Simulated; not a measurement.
# Electron bands of Cl-SiSi-Cl chair 5 layers

Cl-SiSi-Cl chair 5 layers, with a = 3.856 Å in the plane. These bands were computed with LDA (a plane-wave cutoff of 420 eV and 18 × 18 × 1 k-points). Zero is the top of the valence band.

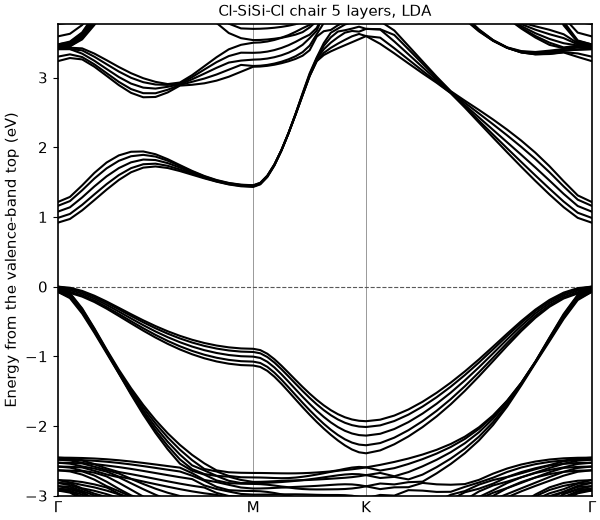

Both band edges lie at Γ on this path. The gap is 0.92 eV and direct on this path, to within 0.01 eV. LDA as a rule gives too small a gap, so the measured one is probably larger.

```
point  highest filled (eV)  lowest empty (eV)  difference (eV)
    Γ                 0.00               0.92             0.92
    M                −0.89               1.43             2.32
    K                −1.93               3.59             5.53
```

Run time: 1.8 min on 4 threads of AMD EPYC 9R14 (Zen 4), shared host (SCF, bands and DOS, LDA, SiCl, 20 atoms, k-mesh 18×18×1, cutoff 420 eV).
